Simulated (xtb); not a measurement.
# GFN2-xTB run of BSiH5O− (SMILES [BH2-]O[SiH3])

What is the vertical doublet–quartet gap of BSiH5O− at GFN2-xTB? 

Program for the calculation: xtb 6.7.1.

3 further runs of the same task are left out: 1 for a known fault of the program, 2 set aside as unsound or not needed.

## (1) The molecule

BSiH5O−: 8 atoms, total charge -1, spin state doublet. As SMILES, `[BH2-]O[SiH3]`. The shape is that of a GFN2-xTB optimisation.

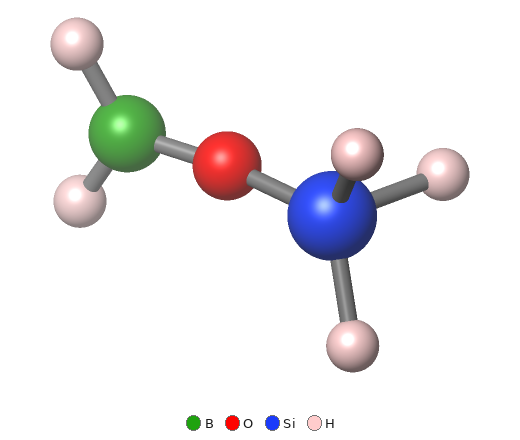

Viewed from a chosen angle; boron green, oxygen red, silicon blue, hydrogen pink.

## (2) Energy and forces at GFN2-xTB

The input, mol.xyz:

```xyz
8
BH5OSi
B     -0.21595000     1.00580000    -1.35572000
O     -0.10740000     0.20802000    -0.27114000
Si     0.24393000    -0.76468000     0.93139000
H     -0.69496000     0.57257000    -2.37360000
H      0.31615000     2.08771000    -1.36346000
H     -0.99207000    -0.49366000     1.89993000
H      0.08383000    -2.22656000     0.69417000
H      1.36647000    -0.38920000     1.83842000
```

Launch:

```
$ xtb mol.xyz --grad -c -1 --uhf 1 --json | tee run.log
```

Log:

```text
* xtb version 6.7.1
[...]
          :  # basis functions                  23          :
[...]
          :  # electrons                        19          :
[...]
          :  Hamiltonian                  GFN2-xTB          :
[...]
          :  net charge                         -1          :
          :  unpaired electrons                  1          :
[...]
   *** convergence criteria satisfied after 15 iterations ***
[...]
         ::                     SUMMARY                     ::
         :::::::::::::::::::::::::::::::::::::::::::::::::::::
         :: total energy              -9.782987848647 Eh    ::
         :: gradient norm              0.000730328313 Eh/a0 ::
         :: HOMO-LUMO gap              1.297903078043 eV    ::
         ::.................................................::
         :: SCC energy                -9.851398614840 Eh    ::
         :: -> isotropic ES            0.165284829728 Eh    ::
         :: -> anisotropic ES          0.009024955195 Eh    ::
         :: -> anisotropic XC         -0.000689165355 Eh    ::
         :: -> dispersion             -0.005595113668 Eh    ::
         :: repulsion energy           0.068410766193 Eh    ::
         :: add. restraining           0.000000000000 Eh    ::
         :: total charge              -1.000000000000 e     ::
         :::::::::::::::::::::::::::::::::::::::::::::::::::::
[...]
        10        1.0000           -0.0010294              -0.0280 (HOMO)
        11                          0.0466676               1.2699 (LUMO)
[...]
     #   Z          covCN         q      C6AA      α(0)
     1   5 B        2.646     0.240    18.057     7.164
     2   8 O        1.558    -0.430    21.503     6.256
     3  14 Si       3.446     0.365   106.887    20.162
     4   1 H        0.924    -0.242    14.582     5.972
     5   1 H        0.924    -0.242    14.635     5.983
     6   1 H        0.844    -0.255    16.262     6.321
     7   1 H        0.910    -0.218    12.262     5.478
     8   1 H        0.909    -0.218    12.303     5.487
[...]
molecular dipole:
                 x           y           z       tot (Debye)
 q only:        0.212      -0.144      -0.003
   full:        0.069      -0.091       0.081       0.355
molecular quadrupole (traceless):
[...]
          | TOTAL ENERGY               -9.782987848647 Eh   |
          | GRADIENT NORM               0.000730328313 Eh/α |
          | HOMO-LUMO GAP               1.297903078043 eV   |
           -------------------------------------------------
[...]
```

Standard error:

```text
normal termination of xtb
```

Run time: 0.075 s. Hardware: 1 thread of AMD EPYC, shared host.

## (3) The quartet at the same level

The input, input.xyz:

```xyz
8

B     -0.21595000     1.00580000    -1.35572000
O     -0.10740000     0.20802000    -0.27114000
Si     0.24393000    -0.76468000     0.93139000
H     -0.69496000     0.57257000    -2.37360000
H      0.31615000     2.08771000    -1.36346000
H     -0.99207000    -0.49366000     1.89993000
H      0.08383000    -2.22656000     0.69417000
H      1.36647000    -0.38920000     1.83842000
```

Launch:

```
$ xtb input.xyz --grad --gfn 2 -c -1 -u 3 --json --parallel 1 | tee run.log
```

Log:

```text
* xtb version 6.7.1
[...]
          :  # basis functions                  23          :
[...]
          :  # electrons                        19          :
[...]
          :  Hamiltonian                  GFN2-xTB          :
[...]
          :  net charge                         -1          :
          :  unpaired electrons                  3          :
[...]
   *** convergence criteria satisfied after 24 iterations ***
[...]
         ::                     SUMMARY                     ::
         :::::::::::::::::::::::::::::::::::::::::::::::::::::
         :: total energy              -9.540433856945 Eh    ::
         :: gradient norm              0.079990886090 Eh/a0 ::
         :: HOMO-LUMO gap              0.979731168456 eV    ::
         ::.................................................::
         :: SCC energy                -9.608844623138 Eh    ::
         :: -> isotropic ES            0.170139598541 Eh    ::
         :: -> anisotropic ES          0.005414720997 Eh    ::
         :: -> anisotropic XC         -0.007911236145 Eh    ::
         :: -> dispersion             -0.004740588210 Eh    ::
         :: repulsion energy           0.068410766193 Eh    ::
         :: add. restraining           0.000000000000 Eh    ::
         :: total charge              -0.999999999997 e     ::
         :::::::::::::::::::::::::::::::::::::::::::::::::::::
[...]
        11        1.0000            0.0714857               1.9452 (HOMO)
        12                          0.1074902               2.9250 (LUMO)
[...]
     #   Z          covCN         q      C6AA      α(0)
     1   5 B        2.646     0.098    20.202     7.578
     2   8 O        1.558    -0.397    20.848     6.160
     3  14 Si       3.446     0.204   111.399    20.583
     4   1 H        0.924    -0.145     7.458     4.271
     5   1 H        0.924    -0.146     7.499     4.282
     6   1 H        0.844    -0.216    12.173     5.469
     7   1 H        0.910    -0.194    10.404     5.046
     8   1 H        0.909    -0.205    11.177     5.230
[...]
molecular dipole:
                 x           y           z       tot (Debye)
 q only:        0.083       0.170      -0.399
   full:       -0.447       0.492      -0.342       1.899
molecular quadrupole (traceless):
[...]
          | TOTAL ENERGY               -9.540433856945 Eh   |
          | GRADIENT NORM               0.079990886090 Eh/α |
          | HOMO-LUMO GAP               0.979731168456 eV   |
           -------------------------------------------------
[...]
```

Standard error:

```text
normal termination of xtb
```

It took 0.088 s on 1 thread of AMD EPYC, shared host.

## (4) Results

Level: GFN2-xTB.

```
                                        quantity          value
                           doublet: total energy    -9.78299 Eh
            doublet: HOMO energy (partly filled)       -0.03 eV
                            doublet: LUMO energy        1.27 eV
                      doublet: dispersion energy  -14.69 kJ/mol
               doublet: largest force on an atom     0.026 eV/Å
         doublet: mean polarisability (D4 model)     62.8 bohr³
                           quartet: total energy    -9.54043 Eh
            quartet: HOMO energy (partly filled)        1.95 eV
                            quartet: LUMO energy        2.92 eV
                      quartet: dispersion energy  -12.45 kJ/mol
               quartet: largest force on an atom     3.281 eV/Å
         quartet: mean polarisability (D4 model)     58.6 bohr³
vertical energy of the quartet above the doublet       6.600 eV
```

In words: The method runs without spin polarisation, so open shells lack the exchange term that lowers high spin: such gaps come out too high and can have the wrong sign. At this shape the quartet lies 6.60 eV (637 kJ/mol) above the doublet. For an anion a state so high probably lies above electron detachment. Mulliken charges (doublet) run from -0.43 on O2 to +0.37 on Si3. The HOMO (quartet) lies at positive energy, 1.95 eV: the electron is unbound at this level or held by a compact basis; values depend on the basis.
